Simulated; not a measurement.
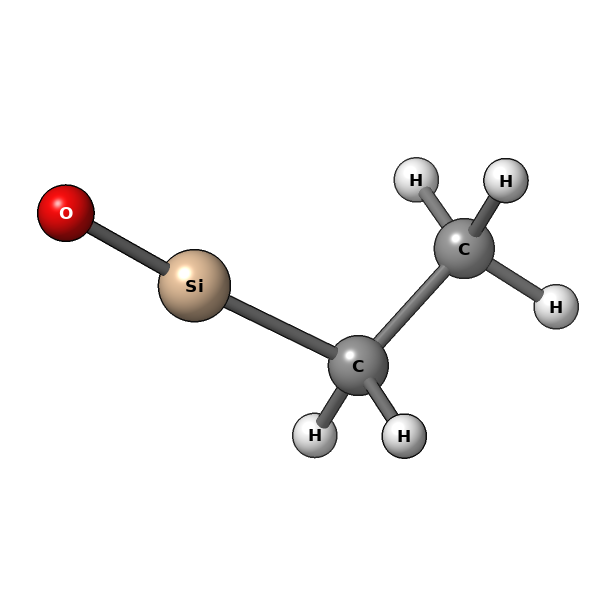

The picture shows a molecular structure as a ball-and-stick model. Every bond is drawn as one stick, whatever its order.

State: charge +1, singlet. Computed geometry: PBE0-D4/def2-TZVP optimisation. No frequency run is at hand to confirm it as a minimum.

**What is the molecular formula?**

C2H5OSi(+), 9 atoms: 2 carbon, 5 hydrogen, 1 oxygen and 1 silicon.

**How many sets of symmetry-equivalent atoms are there?**

7: 1 O, 1 C, 1 C, 1 Si, 2 H, 1 H, 2 H.

**Give the symmetry (Schoenflies symbol).**

Cs.

The PBE0-D4/def2-TZVP run behind this (9 atoms in its input) needed 23 s of wall time on 2 threads of Arm Neoverse V1. The host was shared, and the program was a development build.
